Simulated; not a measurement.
# ClFH4O2W: molecular dynamics, part 2 of 2

The plan is to follow the molecule's vibrations and see whether its bonds hold. The start is relaxed first. Runs: 100 steps of 0.5 fs under a Langevin thermostat at 3000 K; 40 steps of 2 fs under a Langevin thermostat at 700 K; 100 steps of 1 fs under a Nosé-Hoover thermostat at 1000 K.

RKS PBE/def2-SVP. Earlier steps stand in the parts before.

### Step 9. Frames and traces

The trajectory, every 2 steps (energies from step 0):

```
time (fs)  T (K)  potential energy change (meV/atom)
      0.0    622                                 0.0
      4.0    428                                24.7
      8.0    451                                25.2
     12.0    348                                37.6
     16.0    464                                19.1
     20.0    402                                29.2
     24.0    432                                27.3
     28.0    371                                32.9
     32.0    376                                35.8
     36.0    360                                40.3
     40.0    346                                40.8
     44.0    374                                35.7
     48.0    299                                45.7
     52.0    305                                40.8
     56.0    324                                43.9
     60.0    461                                25.6
     64.0    306                                44.2
     68.0    315                                36.9
     72.0    230                                47.6
     76.0    381                                24.8
     80.0    346                                32.4
```

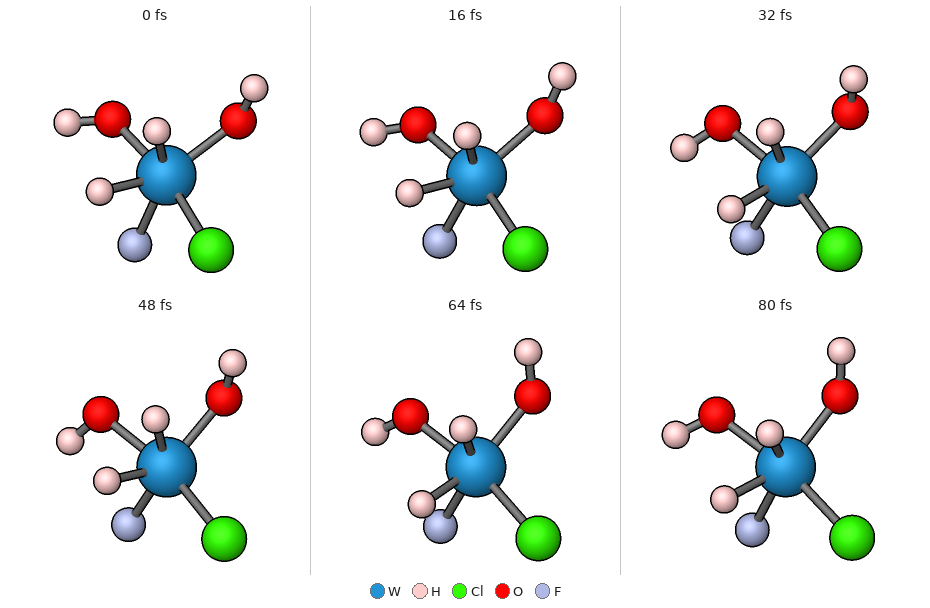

Six frames of the run, seen from a chosen angle. Sticks join atoms within a bonding distance in each frame.

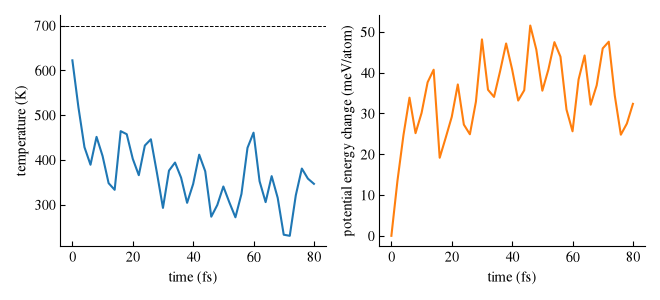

Time series of the run, each on its own scale. The dashed line is the set temperature.

### Step 10. Snapshots as a file

Positions (Å) and forces (eV/Å):

```xyz
9
time_fs=10.0 T=409 dE=0.2712
W    -0.064    0.207   -0.277    0.401    0.380   -0.087
H     0.102    0.495    1.367   -0.076   -0.291    0.465
Cl    2.231    0.070   -0.222    0.042   -0.175   -0.127
O    -0.179    2.108   -0.075    0.071   -2.156   -2.352
H    -0.263    2.835    0.500   -0.145    1.600    1.791
O    -1.868   -0.110   -0.119   -1.524    0.408    0.052
H    -2.432   -0.908   -0.118    0.160    0.070    0.038
H    -0.167   -1.208    0.639    0.630   -0.047   -0.001
F    -0.148   -1.092   -1.731    0.441    0.210    0.220
9
time_fs=20.0 T=402 dE=0.2626
W    -0.054    0.207   -0.275    0.070   -0.631    1.501
H     0.110    0.330    1.559   -0.337    0.114   -1.609
Cl    2.236    0.119   -0.246    0.062   -0.022   -0.270
O    -0.262    2.105   -0.061   -0.156   -0.275   -0.035
H    -0.404    2.756    0.659    0.158   -0.357   -0.131
O    -1.879   -0.183   -0.093   -0.384    0.285    0.386
H    -2.311   -1.057   -0.161    0.080    0.045   -0.042
H     0.152   -1.249    0.581   -0.096    0.188   -0.128
F    -0.231   -1.109   -1.728    0.604    0.653    0.327
9
time_fs=30.0 T=293 dE=0.4335
W    -0.045    0.205   -0.273   -1.117   -0.941   -3.866
H    -0.055    0.301    1.294   -0.026    0.166    2.520
Cl    2.246    0.165   -0.278    0.166    0.257   -0.265
O    -0.355    2.080   -0.052    0.141    0.219    1.958
H    -0.385    2.494    0.870   -0.009   -0.270   -1.449
O    -1.923   -0.231   -0.046    0.944    0.352    0.335
H    -2.141   -1.163   -0.235   -0.149   -0.105   -0.132
H     0.408   -1.226    0.484   -0.484   -0.095    0.532
F    -0.299   -1.107   -1.720    0.533    0.417    0.367
9
time_fs=40.0 T=346 dE=0.3670
W    -0.043    0.197   -0.273   -1.818   -0.565    2.125
H    -0.210    0.406    1.530    0.407   -0.144   -1.381
Cl    2.253    0.215   -0.316   -0.032    0.107   -0.148
O    -0.453    2.036   -0.009    0.642    0.499    0.803
H    -0.374    2.422    0.906   -0.353   -0.152   -0.902
O    -1.931   -0.268    0.011    1.135    0.230   -0.189
H    -2.038   -1.160   -0.376   -0.341   -0.144   -0.057
H     0.268   -1.166    0.684   -0.017    0.064   -0.183
F    -0.336   -1.081   -1.693    0.377    0.105   -0.067
9
time_fs=50.0 T=340 dE=0.3203
W    -0.053    0.183   -0.269   -0.819    0.808    2.040
H    -0.105    0.459    1.405    0.060   -0.228    0.102
Cl    2.251    0.268   -0.355   -0.143    0.001   -0.097
O    -0.529    2.000    0.025    0.594    0.091   -1.330
H    -0.598    2.509    0.833   -0.214    0.288    0.752
O    -1.887   -0.297    0.050   -0.157    0.026   -0.369
H    -2.149   -1.088   -0.475    0.040    0.082    0.328
H     0.142   -1.114    0.787    0.444   -0.231   -0.450
F    -0.351   -1.043   -1.679    0.195   -0.838   -0.975
9
time_fs=60.0 T=461 dE=0.2306
W    -0.065    0.172   -0.260    0.561    1.139    0.331
H     0.016    0.375    1.416   -0.050   -0.262    0.268
Cl    2.242    0.319   -0.394   -0.284    0.092   -0.222
O    -0.572    2.001    0.033    0.591   -0.688   -0.908
H    -0.920    2.451    0.804   -0.169    0.394    0.761
O    -1.840   -0.322    0.084   -1.110   -0.148    0.004
H    -2.280   -1.062   -0.388    0.260   -0.036    0.258
H     0.365   -1.234    0.565   -0.123   -0.039    0.116
F    -0.346   -1.032   -1.710    0.324   -0.452   -0.608
9
time_fs=70.0 T=233 dE=0.4136
W    -0.075    0.169   -0.250    0.902   -0.742    0.392
H     0.091    0.131    1.576   -0.144    0.324   -1.543
Cl    2.228    0.368   -0.442   -0.494    0.125   -0.200
O    -0.602    1.995    0.030   -0.416   -0.211    1.043
H    -1.103    2.352    0.812    0.610   -0.065   -0.612
O    -1.844   -0.349    0.128   -0.443   -0.035    0.048
H    -2.268   -1.177   -0.165    0.092   -0.178    0.023
H     0.497   -1.313    0.384   -0.494    0.081    0.352
F    -0.326   -1.052   -1.766    0.387    0.700    0.497
9
time_fs=80.0 T=346 dE=0.2912
W    -0.078    0.166   -0.247   -0.740   -1.011   -3.140
H     0.089    0.162    1.325    0.378    0.184    2.238
Cl    2.214    0.419   -0.492   -0.503   -0.103    0.065
O    -0.629    1.959    0.041   -0.403    0.379    1.044
H    -1.038    2.470    0.800    0.536   -0.587   -0.808
O    -1.874   -0.385    0.179    0.516    0.806   -0.033
H    -2.085   -1.324    0.100   -0.172   -0.591   -0.080
H     0.257   -1.358    0.479    0.015    0.349   -0.066
F    -0.293   -1.044   -1.801    0.373    0.573    0.781
```

On run 2: Against a set 700 K the second half averages 335 K with a spread of 57 K; 38 meV/atom has gone into potential energy, and a thermostat that acts over some 1000 fs has not made it up in 80 fs. A step of 2 fs is long for atoms as light as 1 u, and this run prints no conserved energy by which to check it. No bond forms or breaks.

### Step 11. Run 3

100 steps of 1 fs under a Nosé-Hoover thermostat at 1000 K, starting from the last frame of an earlier run, with new velocities.

File input.yaml:

```yaml
crystal:
  periodic: [false, false, false]
  atoms:
    - { symbol: W, position_ang: [-0.078227, 0.165574, -0.246592] }
    - { symbol: H, position_ang: [0.088809, 0.16177, 1.324849] }
    - { symbol: Cl, position_ang: [2.214056, 0.419407, -0.492097] }
    - { symbol: O, position_ang: [-0.629215, 1.959072, 0.041352] }
    - { symbol: H, position_ang: [-1.037937, 2.469952, 0.800371] }
    - { symbol: O, position_ang: [-1.873999, -0.384461, 0.178676] }
    - { symbol: H, position_ang: [-2.08474, -1.323589, 0.100259] }
    - { symbol: H, position_ang: [0.256972, -1.358173, 0.479367] }
    - { symbol: F, position_ang: [-0.293452, -1.043511, -1.800686] }
basis:
  gaussian: { orbitals: def2-SVP }
hamiltonian:
  xc: pbe
md:
  timestep: 1.0
  n_steps: 100
  ensemble: nvt_nose_hoover
  temperature: 1000.0
  initial_velocities: maxwell_boltzmann
  seed: 28133
```

The run is started by

```bash
dft run input.yaml --threads 2 --pin off --max-ram 3072MiB --backend cpu --events-out ev --progress --plain --runs-dir out
```

Log, cut to the lines that bear on the results:

```text
Warning: RAYON_NUM_THREADS=2 ignored (pool sized by the plan → 2); use --threads N
[...]
Functional definition: PBE
[...]
1168 factors; their error is unknown
[...]
mean field -21207.75527872 eV, -779.3706313603 hartree, gradient 4.6e-5 eV, S^2 0.000000; 0 other end points of the search recorded, 0 dependent functions left out
[...]
reference -21207.75534858 eV, -779.3706339273 hartree; 30, 30 occupied and 82, 82 virtual orbitals, 1168 factors
md step     0: t =     0.00 fs  T =  1000.0 K  F+E_penalty+E_count = -21207.75527872 eV  E_kin = 0.904820 eV  conserved = -21206.85045873 eV  (32 SCF iters)
[...]
md step    12: t =    12.00 fs  T =   770.6 K  F+E_penalty+E_count = -21207.54443301 eV  E_kin = 0.697235 eV  conserved = -21206.84882469 eV  (33 SCF iters)
[...]
md step    24: t =    24.00 fs  T =   535.9 K  F+E_penalty+E_count = -21207.32195474 eV  E_kin = 0.484935 eV  conserved = -21206.84589933 eV  (35 SCF iters)
[...]
md step    36: t =    36.00 fs  T =   837.5 K  F+E_penalty+E_count = -21207.59094632 eV  E_kin = 0.757800 eV  conserved = -21206.85458895 eV  (38 SCF iters)
[...]
md step    48: t =    48.00 fs  T =   795.4 K  F+E_penalty+E_count = -21207.53194323 eV  E_kin = 0.719720 eV  conserved = -21206.85158220 eV  (34 SCF iters)
md step    49: t =    49.00 fs  T =   739.5 K  F+E_penalty+E_count = -21207.47895142 eV  E_kin = 0.669107 eV  conserved = -21206.85139906 eV  (34 SCF iters)
```

### Step 12. The log goes on: dynamics from the last frame of an earlier run

The log, continued, cut to the lines that bear on the results:

```text
md step    50: t =    50.00 fs  T =   636.8 K  F+E_penalty+E_count = -21207.37741584 eV  E_kin = 0.576231 eV  conserved = -21206.84474913 eV  (34 SCF iters)
[...]
md step    62: t =    62.00 fs  T =   437.9 K  F+E_penalty+E_count = -21207.17483983 eV  E_kin = 0.396256 eV  conserved = -21206.84387441 eV  (34 SCF iters)
[...]
md step    74: t =    74.00 fs  T =   486.7 K  F+E_penalty+E_count = -21207.18138787 eV  E_kin = 0.440406 eV  conserved = -21206.84207722 eV  (34 SCF iters)
[...]
md step    86: t =    86.00 fs  T =   614.7 K  F+E_penalty+E_count = -21207.25023223 eV  E_kin = 0.556152 eV  conserved = -21206.84026148 eV  (34 SCF iters)
[...]
md step    98: t =    98.00 fs  T =  1024.5 K  F+E_penalty+E_count = -21207.56911310 eV  E_kin = 0.926989 eV  conserved = -21206.84720220 eV  (34 SCF iters)
[...]
Total energy: -21207.74759879 eV, -779.3703491279 hartree
Atom 0 at    -0.135091     0.165505    -0.226600 Å, force    -0.042273    -0.392698    -0.017971 eV/Å
Atom 1 at     0.493446     0.695132     1.286281 Å, force    -0.070072     0.288233    -0.191841 eV/Å
Atom 2 at     2.224019     0.245264    -0.508310 Å, force    -0.284212     0.136474     0.099219 eV/Å
Atom 3 at    -0.664052     2.013383    -0.273368 Å, force    -0.045395    -1.705265    -0.783669 eV/Å
Atom 4 at    -0.220742     2.667480     0.245021 Å, force     0.518284     1.289197     1.042979 eV/Å
Atom 5 at    -1.720684    -0.580058     0.418923 Å, force    -0.303320    -0.098350     0.264842 eV/Å
Atom 6 at    -1.935779    -1.190030     1.163307 Å, force     0.133123     0.279955    -0.461115 eV/Å
Atom 7 at     0.354666    -0.997258     0.914077 Å, force     0.264707     0.158164    -0.177850 eV/Å
Atom 8 at     0.060524    -0.663940    -1.949126 Å, force    -0.170844     0.044290     0.225406 eV/Å
Dipole moment:    -0.572548     0.084020     0.529869 e Å
```

Run time: 4.8 min. Hardware: 2 threads of Intel Xeon Platinum 8259CL at 2.50GHz (Skylake/Cascade Lake), shared host; peak memory 0.18 GiB.

### Step 13. The trajectory

The trajectory, every 8 steps (energies from step 0):

```
time (fs)  T (K)  potential energy change (meV/atom)  conserved energy change (meV/atom)
      0.0   1000                                 0.0                                0.00
      8.0    556                                45.3                                0.63
     16.0    727                                28.7                                0.88
     24.0    536                                48.1                                0.51
     32.0    657                                36.6                                0.34
     40.0    532                                50.5                                0.53
     48.0    795                                24.8                               -0.12
     56.0    581                                49.0                                0.63
     64.0    684                                39.5                               -0.06
     72.0    726                                37.9                               -0.13
     80.0    707                                42.9                                0.45
     88.0    785                                39.0                                0.14
     96.0    680                                54.7                                1.13
    100.0   1235                                 0.9                               -0.16
```

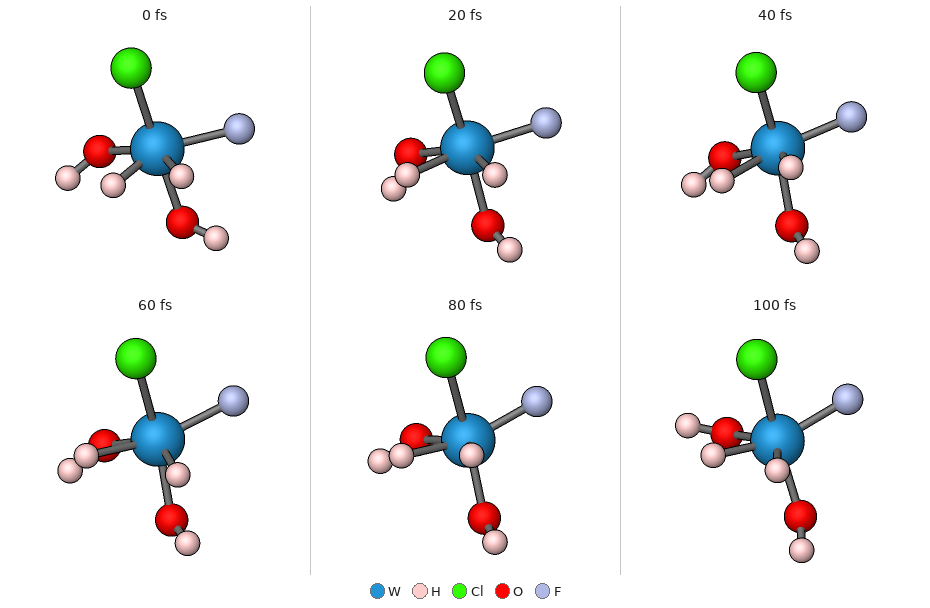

The system at six times, viewed from a chosen angle. Sticks join atoms within a bonding distance in each frame.

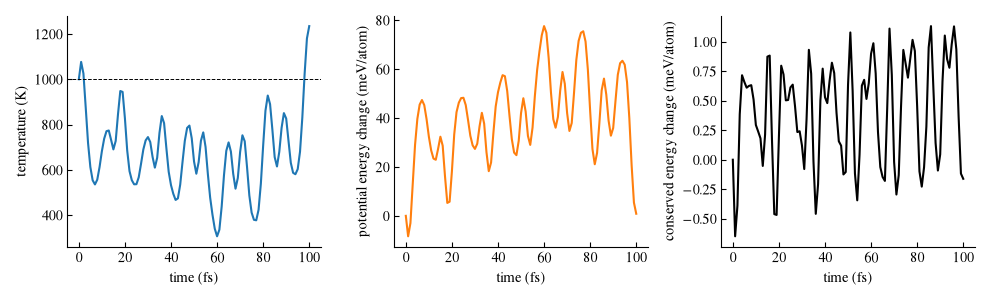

Time series of the run, each on its own scale. The dashed line is the set temperature.

### Step 14. Snapshots as a file

Extended XYZ, with forces in eV/Å:

```xyz
9
time_fs=12.0 T=771 dE=0.2108
W    -0.071    0.179   -0.257   -0.799   -3.192   -0.119
H     0.272    0.052    1.398   -0.053    0.624   -0.017
Cl    2.152    0.357   -0.473    0.590    0.187   -0.114
O    -0.666    1.963    0.038    0.734   -0.837   -0.934
H    -1.326    2.185    0.680   -1.040    0.729    1.246
O    -1.877   -0.399    0.284    1.135    0.144   -0.175
H    -2.022   -1.355    0.473    0.040    0.354   -0.164
H     0.409   -1.429    0.501   -0.749    1.076   -0.729
F    -0.213   -1.020   -1.840    0.142    0.915    1.006
9
time_fs=25.0 T=536 dE=0.4345
W    -0.074    0.178   -0.274   -1.515    0.661    2.959
H     0.457    0.566    1.559   -0.661   -0.887   -1.671
Cl    2.114    0.297   -0.458    1.952    0.226   -0.379
O    -0.747    1.935    0.048   -0.912    0.288    0.361
H    -1.407    2.265    0.742    1.141   -0.590   -0.911
O    -1.788   -0.382    0.377   -0.650    0.519   -0.233
H    -1.964   -1.267    0.734    0.037   -0.178    0.028
H     0.040   -1.349    0.431    0.745    0.073    0.220
F    -0.114   -0.930   -1.812   -0.136   -0.111   -0.374
9
time_fs=38.0 T=696 dE=0.3046
W    -0.092    0.181   -0.279   -0.001    1.679    1.847
H     0.385    0.222    1.449   -0.247    0.689   -0.943
Cl    2.157    0.247   -0.457    1.096    0.496   -0.161
O    -0.829    1.898    0.018    1.018    0.208   -1.286
H    -1.156    2.260    0.829   -0.643    0.678    1.305
O    -1.744   -0.343    0.459   -0.680   -1.202    0.224
H    -1.833   -1.205    0.919   -0.082    0.112   -0.153
H     0.403   -1.114    0.528   -0.124   -1.689    0.485
F    -0.020   -0.864   -1.823   -0.336   -0.971   -1.318
9
time_fs=50.0 T=637 dE=0.3779
W    -0.112    0.187   -0.271   -0.923   -1.591   -3.702
H     0.332    0.472    1.187    1.255    0.246    3.035
Cl    2.241    0.221   -0.462   -0.565    0.502    0.068
O    -0.856    1.915   -0.018    0.733    0.420    0.732
H    -1.043    2.316    0.869   -0.110   -0.110   -0.664
O    -1.762   -0.373    0.539    0.432   -0.792   -0.144
H    -1.791   -1.240    1.010   -0.020    0.347   -0.293
H     0.417   -1.335    0.422   -0.461    0.700    0.269
F     0.044   -0.865   -1.914   -0.341    0.277    0.698
9
time_fs=62.0 T=438 dE=0.5804
W    -0.131    0.186   -0.269    1.358   -1.212    2.159
H     0.585    0.706    1.380   -0.827   -0.752   -1.464
Cl    2.308    0.212   -0.469   -1.322    0.152   -0.092
O    -0.821    1.950   -0.047    0.021   -0.050    0.226
H    -1.165    2.474    0.733    0.454   -0.677   -0.744
O    -1.757   -0.436    0.586   -0.106    1.368   -1.332
H    -1.789   -1.298    1.006    0.039   -0.664    0.371
H     0.085   -1.276    0.689    0.906    0.890   -0.699
F     0.078   -0.839   -1.956   -0.523    0.946    1.576
9
time_fs=75.0 T=411 dE=0.6440
W    -0.146    0.178   -0.264    3.098    0.146    2.833
H     0.678    0.530    1.432   -1.201    0.203   -1.712
Cl    2.327    0.211   -0.478   -1.038    0.302   -0.290
O    -0.753    1.952   -0.114   -0.063   -0.448   -1.158
H    -1.121    2.485    0.587   -0.067    0.712    1.012
O    -1.741   -0.463    0.554    0.555   -0.944   -0.029
H    -1.724   -1.332    1.040   -0.104    0.722   -0.302
H     0.652   -0.944    0.728   -0.911   -0.618   -0.100
F     0.080   -0.749   -1.898   -0.269   -0.073   -0.255
9
time_fs=88.0 T=785 dE=0.3506
W    -0.145    0.170   -0.248    0.405    0.888   -0.522
H     0.353    0.853    1.181    0.936   -0.295    1.217
Cl    2.295    0.224   -0.496   -1.026    0.213    0.223
O    -0.714    1.968   -0.208    0.264    1.294    1.415
H    -0.611    2.571    0.600   -0.281   -0.753   -1.389
O    -1.693   -0.514    0.484   -0.973    0.401   -0.370
H    -1.778   -1.227    1.120   -0.154   -0.668    0.496
H     0.305   -1.192    0.613    0.653    0.009    0.816
F     0.069   -0.673   -1.868    0.175   -1.089   -1.884
9
time_fs=100.0 T=1235 dE=0.0077
W    -0.135    0.166   -0.227   -0.042   -0.393   -0.018
H     0.493    0.695    1.286   -0.070    0.288   -0.192
Cl    2.224    0.245   -0.508   -0.284    0.137    0.099
O    -0.664    2.013   -0.273   -0.045   -1.705   -0.784
H    -0.221    2.667    0.245    0.518    1.289    1.043
O    -1.721   -0.580    0.419   -0.303   -0.098    0.265
H    -1.936   -1.190    1.163    0.133    0.280   -0.461
H     0.355   -0.997    0.914    0.265    0.158   -0.178
F     0.060   -0.664   -1.949   -0.171    0.044    0.225
```

Reading of run 3. Against a set 1000 K the second half averages 653 K with a spread of 195 K; 48 meV/atom has gone into potential energy, and a thermostat that acts over some 100 fs has not made it up in 100 fs. The conserved energy strays from its start by at most 1.13 meV/atom, 1.7 % of the mean kinetic energy, so a step of 1 fs is short enough over this time. The bonding pattern survives the run.

### Step 15. Outcome

This closing draws on all 2 parts.

| quantity | value |
| --- | --- |
| relaxation of the start | 29 moves, 2.253 eV lower |
| run 1: length | 100 steps of 0.5 fs |
| run 1: temperature, first and last step | 2667 and 1336 K |
| run 1: temperature, second half | mean 1756 K, from 1316 to 2453 K |
| run 1: potential energy, second half | +190 meV/atom from this run's first step |
| run 1: bonds formed or broken | 0 |
| run 2: length | 40 steps of 2 fs |
| run 2: temperature, first and last step | 622 and 346 K |
| run 2: temperature, second half | mean 335 K, from 230 to 461 K |
| run 2: potential energy, second half | +38 meV/atom from this run's first step |
| run 2: bonds formed or broken | 0 |
| run 3: length | 100 steps of 1 fs |
| run 3: temperature, first and last step | 1000 and 1235 K |
| run 3: temperature, second half | mean 653 K, from 306 to 1235 K |
| run 3: potential energy, second half | +48 meV/atom from this run's first step |
| run 3: largest change of the conserved energy | 1.13 meV/atom |
| run 3: bonds formed or broken | 0 |

What this shows: Mean temperatures of the second halves: 1756 K, 335 K, 653 K. No bond formed or broke in any run. A run of 100 fs with 9 atoms shows the motion but fixes no equilibrium value. The nuclei move classically, without zero-point motion, which matters most for hydrogen.
